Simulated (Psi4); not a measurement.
# B3LYP/6-311+G(d,p) run of HNO3 (peroxynitrous acid)

Aim: the vertical ionisation energy of HNO3 (peroxynitrous acid) at B3LYP/6-311+G**, from 2 runs. 

The results are computed with Psi4 1.11.

5 further runs of the same task are left out: 4 that didn't finish, 1 set aside as unsound or not needed.

## 1. The system as given

HNO3 has 5 atoms, charge 0, and is taken as a singlet. As SMILES, `O=NOO`. Geometry: relaxed at PBE0-D4/def2-TZVP. This is one conformer, not always the lowest.

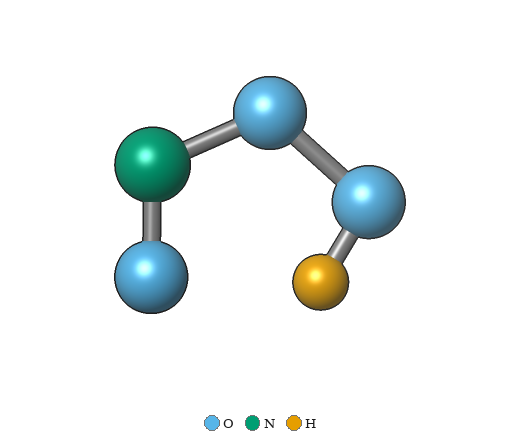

Viewed from a chosen angle; oxygen blue, nitrogen teal, hydrogen amber.

## 2. A single-point energy at B3LYP/6-311+G(d,p)

The input, hno3_ase.py:

```python
import numpy as np
from ase.calculators.psi4 import Psi4
from ase import Atoms

mol = Atoms(['O', 'N', 'O', 'O', 'H'], positions=[
    [0.136350, -0.835310, 0.979060],
    [-0.871770, -0.628300, 0.400790],
    [-0.775090, 0.288530, -0.589000],
    [0.508600, 0.826880, -0.747550],
    [1.001920, 0.348200, -0.043280],
])
calc = Psi4(atoms=mol, method='b3lyp', basis='6-311+G**', memory='2200MB', num_threads=1, charge=0, multiplicity=1, label='hno3', reference='rks')
calc.psi4.set_options({'puream': True, 'e_convergence': 1e-09, 'd_convergence': 1e-08, 'scf_type': 'pk', 'dft_radial_points': 99, 'dft_spherical_points': 590})
mol.calc = calc

print(f'energy: {mol.get_potential_energy():.6f} eV')
```

The run is started by

```console
python hno3_ase.py
```

hno3.dat:

```text
[...]
  Running in c1 symmetry.
[...]
  Nuclear repulsion =  124.505206358298807
[...]
  Multiplicity = 1
[...]
  Nalpha       = 16
  Nbeta        = 16
[...]
    Number of basis functions: 94
[...]
   @RKS iter   1:  -280.80204334010034   -2.28644e-01   6.57905e-03 ADIIS/DIIS
[...]
   @RKS iter  12:  -280.92497933059269   -4.09273e-12   2.10764e-09 DIIS
[...]
    Orbital Energies [Eh]
    ---------------------
    Doubly Occupied:
       1A    -19.294914     2A    -19.239161     3A    -19.234269
       4A    -14.529559     5A     -1.306076     6A     -1.183618
       7A     -1.000344     8A     -0.728189     9A     -0.634226
      10A     -0.568572    11A     -0.564845    12A     -0.459373
      13A     -0.455145    14A     -0.454481    15A     -0.337761
      16A     -0.331239
[...]
  @RKS Final Energy:  -280.92497933059269
   => Energetics <=
    Nuclear Repulsion Energy =            124.5052063582988069
    One-Electron Energy =                -631.1018378580048420
    Two-Electron Energy =                 252.2874232899406195
    DFT Exchange-Correlation Energy =     -26.6157711208272687
    Empirical Dispersion Energy =           0.0000000000000000
    VV10 Nonlocal Energy =                  0.0000000000000000
    Total Energy =                       -280.9249793305926914
[...]
 Multipole Moments:
 ------------------------------------------------------------------------------------
     Multipole            Electronic (a.u.)      Nuclear  (a.u.)        Total (a.u.)
 ------------------------------------------------------------------------------------
 L = 1.  Multiply by 2.5417464519 to convert [e a0] to [Debye]
 Dipole X            :         -0.8285019            1.1412181            0.3127162
 Dipole Y            :         -0.4712215            0.3893579           -0.0818636
 Dipole Z            :          0.2403983           -0.0412057            0.1991926
 Magnitude           :                                                    0.3796983
[...]
```

Standard output:

```text
energy: -7644.358056 eV
```

It took 15 s on 1 thread of Intel Xeon Platinum 8259CL at 2.50GHz (Skylake/Cascade Lake), shared host; peak memory 1 GiB.

## 3. The doublet cation, same level

The input, calc.in:

```
memory 2200 MB

molecule m {
  1 2
  O      0.25766416    -1.57850713     1.85015526
  N     -1.64740654    -1.18731492     0.75738333
  O     -1.46470782     0.54524268    -1.11304869
  O      0.96111471     1.56257674    -1.41266476
  H      1.89335440     0.65800264    -0.08178735
  units bohr
  symmetry c1
  no_reorient
  no_com
}

set basis 6-311+G**
set reference uks
set puream true
set e_convergence 1e-09
set d_convergence 1e-08
set scf_type pk
set dft_radial_points 99
set dft_spherical_points 590
set maxiter 100

e, wfn = energy("b3lyp", return_wfn=True)
oeprop(wfn, "MAYER_INDICES", "DIPOLE", "QUADRUPOLE")
```

The run is started by

```console
psi4 -i calc.in -o calc.out -n 1
```

calc.out:

```text
[...]
  Running in c1 symmetry.
[...]
  Nuclear repulsion =  124.505206427260205
[...]
  Multiplicity = 2
[...]
  Nalpha       = 16
  Nbeta        = 15
[...]
    Number of basis functions: 94
[...]
   @UKS iter   1:  -280.35642852064814    2.16971e-01   6.02753e-03 ADIIS/DIIS
[...]
   @UKS iter  22:  -280.47336772502507   -3.18323e-12   9.26752e-09 DIIS
[...]
   @S^2 Observed:                7.624657047E-01
[...]
    Orbital Energies [Eh]
    ---------------------
    Alpha Occupied:
       1A    -19.643191     2A    -19.641376     3A    -19.536863
       4A    -14.894858     5A     -1.658984     6A     -1.518389
       7A     -1.317361     8A     -1.053533     9A     -0.984320
      10A     -0.910713    11A     -0.902481    12A     -0.782512
      13A     -0.769662    14A     -0.755509    15A     -0.713808
      16A     -0.626439
    Alpha Virtual:
      17A     -0.454575    18A     -0.324933    19A     -0.215993
      20A     -0.184816    21A     -0.138390    22A     -0.111824
      23A     -0.104364    24A     -0.075496    25A     -0.032199
[...]
  @UKS Final Energy:  -280.47336772502507
   => Energetics <=
    Nuclear Repulsion Energy =            124.5052064272602053
    One-Electron Energy =                -620.6052275682773143
    Two-Electron Energy =                 241.8968635275292343
    DFT Exchange-Correlation Energy =     -26.2702101115371924
    Empirical Dispersion Energy =           0.0000000000000000
    VV10 Nonlocal Energy =                  0.0000000000000000
    Total Energy =                       -280.4733677250250707
[...]
 Multipole Moments:
 ------------------------------------------------------------------------------------
     Multipole            Electronic (a.u.)      Nuclear  (a.u.)        Total (a.u.)
 ------------------------------------------------------------------------------------
 L = 1.  Multiply by 2.5417464519 to convert [e a0] to [Debye]
 Dipole X            :         11.4288095          -11.6059230           -0.1771135
 Dipole Y            :          2.8509150           -3.4187035           -0.5677884
 Dipole Z            :          0.7572130           -0.1845696            0.5726434
 Magnitude           :                                                    0.8256351
 L = 2.  Multiply by 1.3450342976 to convert [e a0^2] to [Debye ang]
 Quadrupole XX       :        -59.3371924           47.6664395          -11.6707529
 Quadrupole XY       :        -16.2562983           17.3095212            1.0532229
[...]
```

It took 36 s on 1 thread of Intel Xeon Platinum 8259CL at 2.50GHz (Skylake/Cascade Lake), shared host; peak memory 1 GiB.

## 4. Summary of results

At B3LYP/6-311+G**:

| quantity | value |
| --- | --- |
| singlet HNO3: total energy | -280.92498 Eh |
| singlet HNO3: dipole moment | 0.97 D |
| singlet HNO3: HOMO energy | -9.01 eV |
| singlet HNO3: LUMO energy | -3.13 eV |
| singlet HNO3: HOMO–LUMO gap | 5.88 eV |
| doublet cation: total energy | -280.47337 Eh |
| doublet cation: HOMO energy (highest over α and β) | -17.05 eV |
| doublet cation: LUMO energy (lowest over α and β) | -15.39 eV |
| doublet cation: ⟨S²⟩ | 0.762 |
| vertical ionisation energy (to the doublet cation) | 12.289 eV |

What this shows: The vertical ionisation energy comes to 12.29 eV (283 kcal/mol). The negative HOMO energy of the first species, 9.01 eV, lies 3.28 eV below that difference.
